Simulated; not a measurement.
Molecular dynamics, with input and output: C2H4BClO2 (part 1 of 3)

The run: molecular dynamics of C2H4BClO2. Method and program: RKS PBE-D4/def2-SVP.

It belongs to a series of runs on one base structure; here: dynamics from the highest image of the converged band. Figures and captions count atoms from 1; the log counts them from 0 in places.

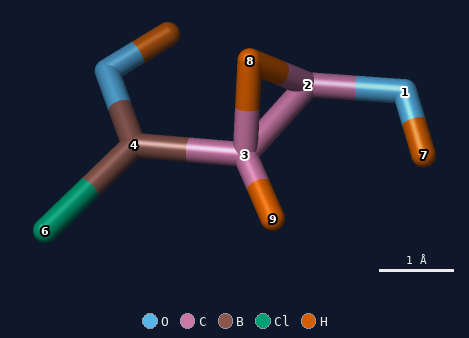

*The starting structure (stick view, seen at a tilt; atoms are numbered from 1 in the order of the input).*

Bond lengths as drawn: B–C 1.59 Å, B–Cl 1.77 Å, B–O 1.35 Å, C–C 1.41 Å, C–H 1.12 to 1.35 Å, C–O 1.33 Å and H–O 0.99 Å.

## Results in brief

- outcome: finished
- mean temperature over the second half: 549 K
- trajectory: 200 steps, 100 fs
- ensemble: nve
- temperature in the input: 300.0 K
- time step: 0.5 fs
- potential energy (last step): −19409.6439 eV
- mean-field energy (last step): −19409.4312 eV
- largest force (length of the vector) (last step): 4.450 eV/Å
- hardware: 2 threads of AMD EPYC (Zen 3), 16 GiB of memory available, shared host
- wall time: 5.4 min (CPU time 10 min)
- peak memory: 0.15 GiB

So short a trajectory is not equilibrated.

## The input
```yaml
crystal:
  periodic: [false, false, false]
  atoms:
    - { symbol: O, position_ang: [-1.50792, -1.127358, 1.405061] }
    - { symbol: C, position_ang: [-0.611613, -0.257937, 0.947303] }
    - { symbol: C, position_ang: [-0.149137, -0.334788, -0.387384] }
    - { symbol: B, position_ang: [1.072912, 0.626573, -0.704613] }
    - { symbol: O, position_ang: [1.522027, 1.467608, 0.24921] }
    - { symbol: Cl, position_ang: [1.84849, 0.601261, -2.295769] }
    - { symbol: H, position_ang: [-1.659252, -1.866027, 0.758414] }
    - { symbol: H, position_ang: [-0.913633, 0.67075, 0.074751] }
    - { symbol: H, position_ang: [-0.496635, -1.120826, -1.104933] }
    - { symbol: H, position_ang: [0.97776, 1.289641, 1.060858] }
basis:
  gaussian: { orbitals: def2-SVP }
hamiltonian:
  xc: pbe
  dispersion: d4
md:
  timestep: 0.5
  n_steps: 200
  ensemble: nve
  temperature: 300.0
  initial_velocities: maxwell_boltzmann
  seed: 3442
```

Launched with:
```bash
dft run input.yaml --threads 2 --pin off --max-ram 3072MiB --backend cpu --events-out ev --progress --plain --runs-dir out
```

## What the program printed
```
Engine: dft, x86_64-unknown-linux-gnu
Functional definition: PBE
  parameter kappa = 0.804
  parameter beta = 0.06672455060314922
  exchange = pbe_x(kappa = kappa, mu = beta*pi^2/3)
  correlation = pbe_c(beta = beta)
1183 factors; their error is unknown
mean field evaluation 1: about -19399.6786 eV, gradient 6.8e1 eV
mean field evaluation 2: about -19375.5215 eV, gradient 1.3e2 eV
mean field evaluation 4: about -19409.3579 eV, gradient 7.1e0 eV
mean field evaluation 8: about -19409.4723 eV, gradient 3.1e-1 eV
mean field evaluation 16: about -19409.4187 eV, gradient 1.6e-3 eV
mean field -19409.41874145 eV, -713.2829825719 hartree, gradient 6.7e-5 eV, S^2 0.000000; 0 other end points of the search recorded, 0 dependent functions left out
the calculation of the forces begins
reference -19409.41877267 eV, -713.2829837191 hartree; 27, 27 occupied and 81, 81 virtual orbitals, 1183 factors
md step     0: t =     0.00 fs  T =   300.0 K  F+E_penalty+E_count = -19409.62709957 eV  E_kin = 0.310224 eV  conserved = -19409.31687558 eV  (32 SCF iters)
these checks for a lower state are left out or cut short: starts, cluster_reference, orbital_swaps, neighbouring_geometries, increment
1183 factors; their error is unknown
mean field -19409.41266890 eV, -713.2827594098 hartree, gradient 2.4e-5 eV, S^2 0.000000; 0 other end points of the search recorded, 0 dependent functions left out
the calculation of the forces begins
reference -19409.41270011 eV, -713.2827605565 hartree; 27, 27 occupied and 81, 81 virtual orbitals, 1183 factors
md step     1: t =     0.50 fs  T =   293.6 K  F+E_penalty+E_count = -19409.62042639 eV  E_kin = 0.303610 eV  conserved = -19409.31681626 eV  (32 SCF iters, 3 dispersion substeps)
[... from here on the SCF iterations and repeated set-up lines of each step are left out, up to the last step ...]
md step     2: t =     1.00 fs  T =   276.3 K  F+E_penalty+E_count = -19409.60226648 eV  E_kin = 0.285670 eV  conserved = -19409.31659659 eV  (32 SCF iters, 3 dispersion substeps)
md step     3: t =     1.50 fs  T =   251.3 K  F+E_penalty+E_count = -19409.57611912 eV  E_kin = 0.259844 eV  conserved = -19409.31627479 eV  (32 SCF iters, 3 dispersion substeps)
md step     4: t =     2.00 fs  T =   223.5 K  F+E_penalty+E_count = -19409.54704170 eV  E_kin = 0.231093 eV  conserved = -19409.31594903 eV  (33 SCF iters, 3 dispersion substeps)
md step     5: t =     2.50 fs  T =   197.7 K  F+E_penalty+E_count = -19409.52014314 eV  E_kin = 0.204428 eV  conserved = -19409.31571544 eV  (33 SCF iters, 3 dispersion substeps)
md step     6: t =     3.00 fs  T =   177.4 K  F+E_penalty+E_count = -19409.49911064 eV  E_kin = 0.183484 eV  conserved = -19409.31562645 eV  (33 SCF iters, 3 dispersion substeps)
md step     7: t =     3.50 fs  T =   164.1 K  F+E_penalty+E_count = -19409.48540172 eV  E_kin = 0.169727 eV  conserved = -19409.31567433 eV  (33 SCF iters, 3 dispersion substeps)
md step     8: t =     4.00 fs  T =   157.2 K  F+E_penalty+E_count = -19409.47834036 eV  E_kin = 0.162532 eV  conserved = -19409.31580883 eV  (33 SCF iters, 3 dispersion substeps)
md step     9: t =     4.50 fs  T =   154.6 K  F+E_penalty+E_count = -19409.47587400 eV  E_kin = 0.159907 eV  conserved = -19409.31596728 eV  (32 SCF iters, 3 dispersion substeps)
md step    10: t =     5.00 fs  T =   154.2 K  F+E_penalty+E_count = -19409.47553820 eV  E_kin = 0.159439 eV  conserved = -19409.31609913 eV  (33 SCF iters, 3 dispersion substeps)
md step    11: t =     5.50 fs  T =   153.8 K  F+E_penalty+E_count = -19409.47525250 eV  E_kin = 0.159077 eV  conserved = -19409.31617536 eV  (32 SCF iters, 3 dispersion substeps)
md step    12: t =     6.00 fs  T =   152.4 K  F+E_penalty+E_count = -19409.47377348 eV  E_kin = 0.157582 eV  conserved = -19409.31619099 eV  (34 SCF iters, 3 dispersion substeps)
md step    13: t =     6.50 fs  T =   149.5 K  F+E_penalty+E_count = -19409.47077615 eV  E_kin = 0.154616 eV  conserved = -19409.31615998 eV  (34 SCF iters, 3 dispersion substeps)
md step    14: t =     7.00 fs  T =   145.6 K  F+E_penalty+E_count = -19409.46663544 eV  E_kin = 0.150528 eV  conserved = -19409.31610782 eV  (34 SCF iters, 3 dispersion substeps)
md step    15: t =     7.50 fs  T =   141.2 K  F+E_penalty+E_count = -19409.46203145 eV  E_kin = 0.145970 eV  conserved = -19409.31606116 eV  (33 SCF iters, 3 dispersion substeps)
md step    16: t =     8.00 fs  T =   136.8 K  F+E_penalty+E_count = -19409.45754289 eV  E_kin = 0.141505 eV  conserved = -19409.31603752 eV  (32 SCF iters, 3 dispersion substeps)
md step    17: t =     8.50 fs  T =   132.8 K  F+E_penalty+E_count = -19409.45339587 eV  E_kin = 0.137358 eV  conserved = -19409.31603754 eV  (33 SCF iters, 3 dispersion substeps)
md step    18: t =     9.00 fs  T =   129.0 K  F+E_penalty+E_count = -19409.44948580 eV  E_kin = 0.133443 eV  conserved = -19409.31604305 eV  (33 SCF iters, 3 dispersion substeps)
md step    19: t =     9.50 fs  T =   125.4 K  F+E_penalty+E_count = -19409.44568277 eV  E_kin = 0.129660 eV  conserved = -19409.31602277 eV  (33 SCF iters, 3 dispersion substeps)
md step    20: t =    10.00 fs  T =   122.2 K  F+E_penalty+E_count = -19409.44230836 eV  E_kin = 0.126361 eV  conserved = -19409.31594769 eV  (32 SCF iters, 3 dispersion substeps)
md step    21: t =    10.50 fs  T =   120.6 K  F+E_penalty+E_count = -19409.44055864 eV  E_kin = 0.124747 eV  conserved = -19409.31581147 eV  (32 SCF iters, 3 dispersion substeps)
md step    22: t =    11.00 fs  T =   122.8 K  F+E_penalty+E_count = -19409.44258016 eV  E_kin = 0.126936 eV  conserved = -19409.31564369 eV  (32 SCF iters, 3 dispersion substeps)
md step    23: t =    11.50 fs  T =   131.0 K  F+E_penalty+E_count = -19409.45099818 eV  E_kin = 0.135493 eV  conserved = -19409.31550497 eV  (32 SCF iters, 3 dispersion substeps)
md step    24: t =    12.00 fs  T =   147.5 K  F+E_penalty+E_count = -19409.46800067 eV  E_kin = 0.152544 eV  conserved = -19409.31545658 eV  (32 SCF iters, 3 dispersion substeps)
md step    25: t =    12.50 fs  T =   173.0 K  F+E_penalty+E_count = -19409.49442359 eV  E_kin = 0.178897 eV  conserved = -19409.31552648 eV  (32 SCF iters, 3 dispersion substeps)
md step    26: t =    13.00 fs  T =   206.6 K  F+E_penalty+E_count = -19409.52931492 eV  E_kin = 0.213617 eV  conserved = -19409.31569802 eV  (31 SCF iters, 3 dispersion substeps)
md step    27: t =    13.50 fs  T =   245.8 K  F+E_penalty+E_count = -19409.57014755 eV  E_kin = 0.254220 eV  conserved = -19409.31592716 eV  (31 SCF iters, 3 dispersion substeps)
md step    28: t =    14.00 fs  T =   287.5 K  F+E_penalty+E_count = -19409.61347744 eV  E_kin = 0.297304 eV  conserved = -19409.31617305 eV  (32 SCF iters, 3 dispersion substeps)
md step    29: t =    14.50 fs  T =   328.0 K  F+E_penalty+E_count = -19409.65564318 eV  E_kin = 0.339228 eV  conserved = -19409.31641555 eV  (31 SCF iters, 3 dispersion substeps)
md step    30: t =    15.00 fs  T =   364.2 K  F+E_penalty+E_count = -19409.69320976 eV  E_kin = 0.376563 eV  conserved = -19409.31664695 eV  (31 SCF iters, 3 dispersion substeps)
md step    31: t =    15.50 fs  T =   393.0 K  F+E_penalty+E_count = -19409.72322077 eV  E_kin = 0.406378 eV  conserved = -19409.31684277 eV  (31 SCF iters, 3 dispersion substeps)
md step    32: t =    16.00 fs  T =   412.7 K  F+E_penalty+E_count = -19409.74365417 eV  E_kin = 0.426723 eV  conserved = -19409.31693131 eV  (32 SCF iters, 3 dispersion substeps)
md step    33: t =    16.50 fs  T =   423.3 K  F+E_penalty+E_count = -19409.75448608 eV  E_kin = 0.437692 eV  conserved = -19409.31679393 eV  (31 SCF iters, 3 dispersion substeps)
md step    34: t =    17.00 fs  T =   428.4 K  F+E_penalty+E_count = -19409.75929176 eV  E_kin = 0.442959 eV  conserved = -19409.31633279 eV  (31 SCF iters, 3 dispersion substeps)
md step    35: t =    17.50 fs  T =   435.9 K  F+E_penalty+E_count = -19409.76633332 eV  E_kin = 0.450721 eV  conserved = -19409.31561267 eV  (31 SCF iters, 3 dispersion substeps)
md step    36: t =    18.00 fs  T =   456.6 K  F+E_penalty+E_count = -19409.78717230 eV  E_kin = 0.472208 eV  conserved = -19409.31496466 eV  (31 SCF iters, 3 dispersion substeps)
md step    37: t =    18.50 fs  T =   499.7 K  F+E_penalty+E_count = -19409.83159977 eV  E_kin = 0.516741 eV  conserved = -19409.31485888 eV  (31 SCF iters, 3 dispersion substeps)
md step    38: t =    19.00 fs  T =   566.1 K  F+E_penalty+E_count = -19409.90096880 eV  E_kin = 0.585440 eV  conserved = -19409.31552832 eV  (31 SCF iters, 3 dispersion substeps)
md step    39: t =    19.50 fs  T =   646.4 K  F+E_penalty+E_count = -19409.98515214 eV  E_kin = 0.668446 eV  conserved = -19409.31670619 eV  (31 SCF iters, 3 dispersion substeps)
md step    40: t =    20.00 fs  T =   724.1 K  F+E_penalty+E_count = -19410.06655251 eV  E_kin = 0.748741 eV  conserved = -19409.31781128 eV  (31 SCF iters, 3 dispersion substeps)
md step    41: t =    20.50 fs  T =   783.4 K  F+E_penalty+E_count = -19410.12851507 eV  E_kin = 0.810128 eV  conserved = -19409.31838688 eV  (30 SCF iters, 3 dispersion substeps)
md step    42: t =    21.00 fs  T =   815.9 K  F+E_penalty+E_count = -19410.16205756 eV  E_kin = 0.843713 eV  conserved = -19409.31834414 eV  (31 SCF iters, 3 dispersion substeps)
md step    43: t =    21.50 fs  T =   821.5 K  F+E_penalty+E_count = -19410.16739475 eV  E_kin = 0.849513 eV  conserved = -19409.31788191 eV  (31 SCF iters, 3 dispersion substeps)
md step    44: t =    22.00 fs  T =   806.4 K  F+E_penalty+E_count = -19410.15120486 eV  E_kin = 0.833927 eV  conserved = -19409.31727783 eV  (31 SCF iters, 3 dispersion substeps)
md step    45: t =    22.50 fs  T =   779.3 K  F+E_penalty+E_count = -19410.12257741 eV  E_kin = 0.805842 eV  conserved = -19409.31673512 eV  (31 SCF iters, 3 dispersion substeps)
md step    46: t =    23.00 fs  T =   748.1 K  F+E_penalty+E_count = -19410.08991979 eV  E_kin = 0.773582 eV  conserved = -19409.31633744 eV  (31 SCF iters, 3 dispersion substeps)
md step    47: t =    23.50 fs  T =   719.0 K  F+E_penalty+E_count = -19410.05958397 eV  E_kin = 0.743507 eV  conserved = -19409.31607741 eV  (31 SCF iters, 3 dispersion substeps)
md step    48: t =    24.00 fs  T =   696.2 K  F+E_penalty+E_count = -19410.03586383 eV  E_kin = 0.719953 eV  conserved = -19409.31591098 eV  (31 SCF iters, 3 dispersion substeps)
md step    49: t =    24.50 fs  T =   682.5 K  F+E_penalty+E_count = -19410.02159030 eV  E_kin = 0.705788 eV  conserved = -19409.31580208 eV  (31 SCF iters, 3 dispersion substeps)
md step    50: t =    25.00 fs  T =   679.7 K  F+E_penalty+E_count = -19410.01865416 eV  E_kin = 0.702910 eV  conserved = -19409.31574398 eV  (31 SCF iters, 3 dispersion substeps)
md step    51: t =    25.50 fs  T =   688.9 K  F+E_penalty+E_count = -19410.02810822 eV  E_kin = 0.712348 eV  conserved = -19409.31575979 eV  (32 SCF iters, 3 dispersion substeps)
md step    52: t =    26.00 fs  T =   709.7 K  F+E_penalty+E_count = -19410.04981120 eV  E_kin = 0.733920 eV  conserved = -19409.31589154 eV  (32 SCF iters, 3 dispersion substeps)
md step    53: t =    26.50 fs  T =   740.4 K  F+E_penalty+E_count = -19410.08177352 eV  E_kin = 0.765587 eV  conserved = -19409.31618630 eV  (32 SCF iters, 3 dispersion substeps)
md step    54: t =    27.00 fs  T =   776.3 K  F+E_penalty+E_count = -19410.11945322 eV  E_kin = 0.802774 eV  conserved = -19409.31667888 eV  (32 SCF iters, 3 dispersion substeps)
md step    55: t =    27.50 fs  T =   810.3 K  F+E_penalty+E_count = -19410.15531209 eV  E_kin = 0.837950 eV  conserved = -19409.31736248 eV  (32 SCF iters, 3 dispersion substeps)
md step    56: t =    28.00 fs  T =   832.6 K  F+E_penalty+E_count = -19410.17908314 eV  E_kin = 0.860939 eV  conserved = -19409.31814423 eV  (32 SCF iters, 3 dispersion substeps)
md step    57: t =    28.50 fs  T =   832.2 K  F+E_penalty+E_count = -19410.17940660 eV  E_kin = 0.860613 eV  conserved = -19409.31879362 eV  (32 SCF iters, 3 dispersion substeps)
md step    58: t =    29.00 fs  T =   801.3 K  F+E_penalty+E_count = -19410.14750682 eV  E_kin = 0.828567 eV  conserved = -19409.31894007 eV  (32 SCF iters, 3 dispersion substeps)
md step    59: t =    29.50 fs  T =   739.3 K  F+E_penalty+E_count = -19410.08272266 eV  E_kin = 0.764494 eV  conserved = -19409.31822818 eV  (32 SCF iters, 3 dispersion substeps)
md step    60: t =    30.00 fs  T =   658.3 K  F+E_penalty+E_count = -19409.99736261 eV  E_kin = 0.680683 eV  conserved = -19409.31667935 eV  (32 SCF iters, 3 dispersion substeps)
md step    61: t =    30.50 fs  T =   580.9 K  F+E_penalty+E_count = -19409.91568762 eV  E_kin = 0.600701 eV  conserved = -19409.31498674 eV  (31 SCF iters, 3 dispersion substeps)
md step    62: t =    31.00 fs  T =   531.0 K  F+E_penalty+E_count = -19409.86330227 eV  E_kin = 0.549096 eV  conserved = -19409.31420630 eV  (32 SCF iters, 3 dispersion substeps)
md step    63: t =    31.50 fs  T =   519.3 K  F+E_penalty+E_count = -19409.85187334 eV  E_kin = 0.537035 eV  conserved = -19409.31483867 eV  (32 SCF iters, 3 dispersion substeps)
md step    64: t =    32.00 fs  T =   537.3 K  F+E_penalty+E_count = -19409.87195119 eV  E_kin = 0.555619 eV  conserved = -19409.31633247 eV  (32 SCF iters, 3 dispersion substeps)
md step    65: t =    32.50 fs  T =   563.8 K  F+E_penalty+E_count = -19409.90065353 eV  E_kin = 0.582972 eV  conserved = -19409.31768167 eV  (32 SCF iters, 3 dispersion substeps)
md step    66: t =    33.00 fs  T =   578.3 K  F+E_penalty+E_count = -19409.91625636 eV  E_kin = 0.597966 eV  conserved = -19409.31829053 eV  (32 SCF iters, 3 dispersion substeps)
md step    67: t =    33.50 fs  T =   570.0 K  F+E_penalty+E_count = -19409.90755185 eV  E_kin = 0.589374 eV  conserved = -19409.31817780 eV  (32 SCF iters, 3 dispersion substeps)
md step    68: t =    34.00 fs  T =   538.4 K  F+E_penalty+E_count = -19409.87439016 eV  E_kin = 0.556736 eV  conserved = -19409.31765367 eV  (32 SCF iters, 3 dispersion substeps)
md step    69: t =    34.50 fs  T =   489.8 K  F+E_penalty+E_count = -19409.82350874 eV  E_kin = 0.506506 eV  conserved = -19409.31700229 eV  (33 SCF iters, 3 dispersion substeps)
md step    70: t =    35.00 fs  T =   433.1 K  F+E_penalty+E_count = -19409.76427189 eV  E_kin = 0.447892 eV  conserved = -19409.31637952 eV  (34 SCF iters, 3 dispersion substeps)
md step    71: t =    35.50 fs  T =   377.4 K  F+E_penalty+E_count = -19409.70608754 eV  E_kin = 0.390239 eV  conserved = -19409.31584876 eV  (34 SCF iters, 3 dispersion substeps)
md step    72: t =    36.00 fs  T =   330.5 K  F+E_penalty+E_count = -19409.65719575 eV  E_kin = 0.341758 eV  conserved = -19409.31543805 eV  (33 SCF iters, 3 dispersion substeps)
md step    73: t =    36.50 fs  T =   298.7 K  F+E_penalty+E_count = -19409.62406125 eV  E_kin = 0.308889 eV  conserved = -19409.31517221 eV  (34 SCF iters, 3 dispersion substeps)
md step    74: t =    37.00 fs  T =   286.1 K  F+E_penalty+E_count = -19409.61088881 eV  E_kin = 0.295808 eV  conserved = -19409.31508108 eV  (32 SCF iters, 3 dispersion substeps)
md step    75: t =    37.50 fs  T =   293.9 K  F+E_penalty+E_count = -19409.61911211 eV  E_kin = 0.303915 eV  conserved = -19409.31519691 eV  (32 SCF iters, 3 dispersion substeps)
md step    76: t =    38.00 fs  T =   320.4 K  F+E_penalty+E_count = -19409.64688687 eV  E_kin = 0.331340 eV  conserved = -19409.31554643 eV  (34 SCF iters, 3 dispersion substeps)
md step    77: t =    38.50 fs  T =   360.3 K  F+E_penalty+E_count = -19409.68871953 eV  E_kin = 0.372583 eV  conserved = -19409.31613652 eV  (34 SCF iters, 3 dispersion substeps)
md step    78: t =    39.00 fs  T =   404.8 K  F+E_penalty+E_count = -19409.73547926 eV  E_kin = 0.418553 eV  conserved = -19409.31692634 eV  (34 SCF iters, 3 dispersion substeps)
md step    79: t =    39.50 fs  T =   442.4 K  F+E_penalty+E_count = -19409.77523108 eV  E_kin = 0.457449 eV  conserved = -19409.31778225 eV  (34 SCF iters, 3 dispersion substeps)
md step    80: t =    40.00 fs  T =   461.4 K  F+E_penalty+E_count = -19409.79553005 eV  E_kin = 0.477097 eV  conserved = -19409.31843315 eV  (31 SCF iters, 3 dispersion substeps)
md step    81: t =    40.50 fs  T =   453.8 K  F+E_penalty+E_count = -19409.78771022 eV  E_kin = 0.469219 eV  conserved = -19409.31849139 eV  (33 SCF iters, 3 dispersion substeps)
md step    82: t =    41.00 fs  T =   420.6 K  F+E_penalty+E_count = -19409.75260395 eV  E_kin = 0.434956 eV  conserved = -19409.31764785 eV  (33 SCF iters, 3 dispersion substeps)
md step    83: t =    41.50 fs  T =   375.7 K  F+E_penalty+E_count = -19409.70459030 eV  E_kin = 0.388541 eV  conserved = -19409.31604911 eV  (33 SCF iters, 3 dispersion substeps)
```
